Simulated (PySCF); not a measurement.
## Run report: C₆H₁₂O₂, geometry relaxation

- system: C₆H₁₂O₂
- method: PBE0-D3(BJ)/def2-SVP geometry optimisation from a GFN2-xTB Hessian, gas phase (PySCF 2.14.0)

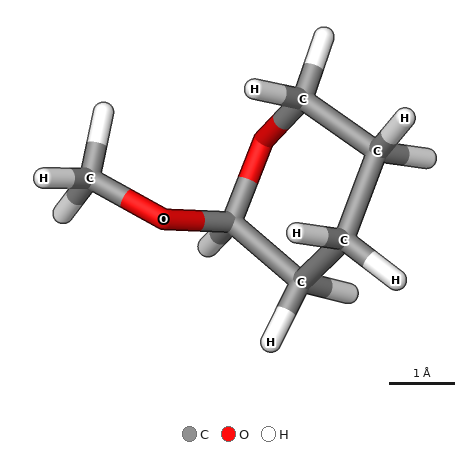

*The starting structure (stick view, seen at a tilt).*

Bond lengths as drawn: C–C 1.53 Å, C–H 1.09 to 1.10 Å and C–O 1.40 to 1.42 Å.

Input file:
```
{"job": {"kind": "geom", "xc": "PBE0", "basis": "def2-SVP", "d3": "d3bj", "grid": 1, "maxiter": 40}, "charge": 0, "multiplicity": 1}
C      2.431966     0.851672    -0.798099
O      1.242790     0.113151    -0.963151
C      0.830612    -0.564951     0.194349
C     -0.313203    -1.507514    -0.193922
C     -1.561907    -0.700407    -0.538664
C     -1.892264     0.223600     0.630492
C     -0.674008     1.094096     0.925171
O      0.470267     0.311932     1.229454
H      2.613203     1.355304    -1.745342
H      3.271767     0.186133    -0.564691
H      2.334219     1.589984     0.003594
H      1.676714    -1.138511     0.613866
H      0.009725    -2.107138    -1.044123
H     -0.513826    -2.165580     0.653105
H     -2.396786    -1.371333    -0.748315
H     -1.362255    -0.104834    -1.431015
H     -2.131571    -0.371258     1.514462
H     -2.745993     0.860411     0.396108
H     -0.463773     1.735088     0.058231
H     -0.830825     1.720834     1.805456
```

The first line tells a small driver script what to run in PySCF; the rest is the geometry in Å.

Run as:
```bash
OMP_NUM_THREADS=1 python <driver script> task.json out
```

The program's output:
```
step      E/eV     max force
  0    -10492.45738   0.8691
  1    -10492.49763   0.1546
  2    -10492.49860   0.0163
```

Trajectory as extended XYZ (Å, eV, eV/Å), 3 frames, from step=0 to step=2:
```
20
Properties=species:S:1:pos:R:3:forces:R:3 step=0 energy=-10492.45738
C     2.4320    0.8517   -0.7981   -0.6430  -0.3560  -0.0260
O     1.2428    0.1132   -0.9632   -0.0340  -0.0650   0.3320
C     0.8306   -0.5650    0.1943   -0.0020  -0.1660  -0.0930
C    -0.3132   -1.5075   -0.1939    0.1190   0.8540  -0.1090
C    -1.5619   -0.7004   -0.5387    0.1700  -0.1450   0.6090
C    -1.8923    0.2236    0.6305    0.6850   0.1370  -0.4120
C    -0.6740    1.0941    0.9252   -0.0740  -0.4460   0.1890
O     0.4703    0.3119    1.2295   -0.1110  -0.0340  -0.3380
H     2.6132    1.3553   -1.7453    0.1750   0.2020  -0.2650
H     3.2718    0.1861   -0.5647    0.2950  -0.1360   0.0530
H     2.3342    1.5900    0.0036    0.0180   0.2180   0.2040
H     1.6767   -1.1385    0.6139    0.0860  -0.0300  -0.0030
H     0.0097   -2.1071   -1.0441    0.1400  -0.2770  -0.2220
H    -0.5138   -2.1656    0.6531   -0.0200  -0.2400   0.2520
H    -2.3968   -1.3713   -0.7483   -0.2670  -0.1770  -0.1600
H    -1.3623   -0.1048   -1.4310   -0.0090   0.1620  -0.3410
H    -2.1316   -0.3713    1.5145   -0.1440  -0.1480   0.3230
H    -2.7460    0.8604    0.3961   -0.3320   0.2130  -0.0090
H    -0.4638    1.7351    0.0582    0.0240   0.2010  -0.1350
H    -0.8308    1.7208    1.8055   -0.0760   0.2300   0.1510
20
Properties=species:S:1:pos:R:3:forces:R:3 step=1 energy=-10492.49763
C     2.3961    0.8612   -0.7887    0.1180   0.0340   0.0060
O     1.2414    0.0902   -0.9658    0.0280   0.0350  -0.0050
C     0.8394   -0.5926    0.1819   -0.0260   0.0190   0.0370
C    -0.3080   -1.5117   -0.2033    0.0090  -0.1350   0.0300
C    -1.5641   -0.7150   -0.5286   -0.0160   0.0640  -0.1270
C    -1.8719    0.2480    0.6119   -0.0970  -0.0510   0.1090
C    -0.6479    1.0868    0.9318    0.0410   0.0860  -0.0520
O     0.4836    0.2860    1.2155   -0.0280  -0.0080  -0.0080
H     2.6112    1.3702   -1.7399   -0.0300  -0.0330   0.0330
H     3.2695    0.2294   -0.5230   -0.0790   0.0410  -0.0160
H     2.2717    1.6196    0.0057   -0.0100  -0.0490  -0.0420
H     1.6908   -1.1681    0.5962   -0.0170   0.0000  -0.0140
H     0.0093   -2.1362   -1.0538   -0.0160   0.0300   0.0400
H    -0.4994   -2.1844    0.6515    0.0220   0.0440  -0.0470
H    -2.4141   -1.3914   -0.7182    0.0360   0.0270   0.0150
H    -1.3958   -0.1421   -1.4595   -0.0150  -0.0520   0.0790
H    -2.1618   -0.3232    1.5152    0.0310   0.0530  -0.0850
H    -2.7203    0.9086    0.3618    0.0520  -0.0350   0.0140
H    -0.4286    1.7643    0.0818   -0.0040  -0.0460   0.0550
H    -0.8063    1.7111    1.8244    0.0010  -0.0270  -0.0250
20
Properties=species:S:1:pos:R:3:forces:R:3 step=2 energy=-10492.49860
C     2.4023    0.8587   -0.7908   -0.0010   0.0130  -0.0040
O     1.2391    0.0989   -0.9623   -0.0060  -0.0150  -0.0020
C     0.8366   -0.5870    0.1844    0.0010   0.0060  -0.0030
C    -0.3075   -1.5103   -0.2030    0.0000  -0.0080   0.0010
C    -1.5634   -0.7122   -0.5311   -0.0020  -0.0040  -0.0020
C    -1.8746    0.2437    0.6148   -0.0040   0.0080  -0.0020
C    -0.6531    1.0887    0.9318   -0.0010  -0.0020   0.0020
O     0.4779    0.2888    1.2183    0.0030   0.0020   0.0000
H     2.6153    1.3612   -1.7443    0.0000  -0.0020   0.0060
H     3.2663    0.2188   -0.5266    0.0060   0.0000   0.0020
H     2.2853    1.6182    0.0011    0.0000   0.0000  -0.0020
H     1.6882   -1.1623    0.5970   -0.0010   0.0010   0.0000
H     0.0123   -2.1330   -1.0521   -0.0010   0.0030   0.0050
H    -0.4982   -2.1808    0.6510    0.0020   0.0050  -0.0040
H    -2.4114   -1.3879   -0.7250    0.0030   0.0020   0.0030
H    -1.3921   -0.1365   -1.4560   -0.0020  -0.0020  -0.0020
H    -2.1547   -0.3311    1.5146   -0.0030   0.0000   0.0040
H    -2.7260    0.8995    0.3702    0.0030  -0.0020   0.0010
H    -0.4336    1.7623    0.0819    0.0000   0.0000   0.0010
H    -0.8141    1.7130    1.8228    0.0020  -0.0040  -0.0020
```

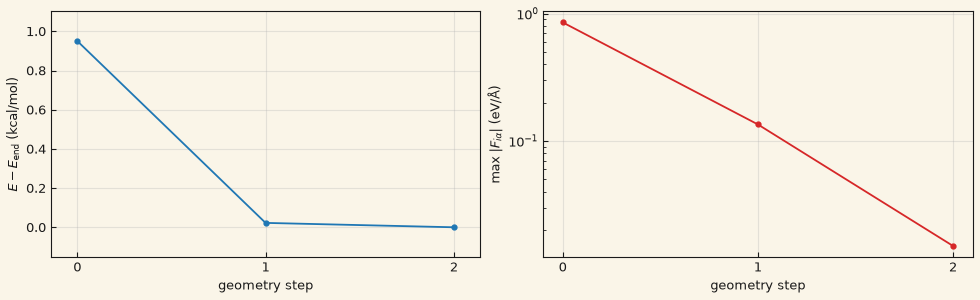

*Progress of the relaxation, step by step (steps are counted from 0).*

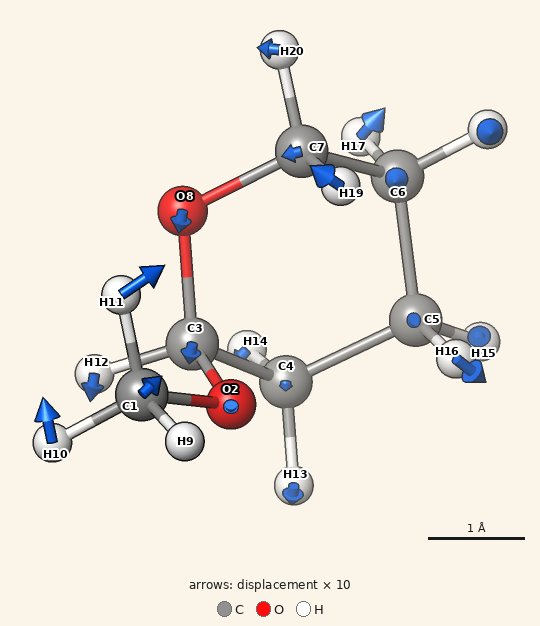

*The starting structure with the displacements as blue arrows, magnified 10 times (ball-and-stick view, seen at a tilt). The two geometries are laid on each other by the best rigid fit.*

After 2 geometry steps the energy has fallen by 0.95 kcal/mol. Largest force component: 0.85 eV/Å at the start, 0.015 eV/Å at the end. The largest move after the best rigid fit is that of H11, 0.056 Å. Largest moves by element: H 0.056 Å, C 0.031 Å, O 0.027 Å. Among the contacts that change: C3–C4 1.532 → 1.520 Å, C1–H10 1.097 → 1.107 Å, C1–O2 1.410 → 1.400 Å, C1–H11 1.094 → 1.103 Å. (Atoms are counted from 1 in the order of the input.)

Results in brief:

- outcome: converged
- total energy: −385.592215 hartree
- hardware: 1 CPU thread, shared host
- wall time: 42 s
- peak memory: 0.72 GiB
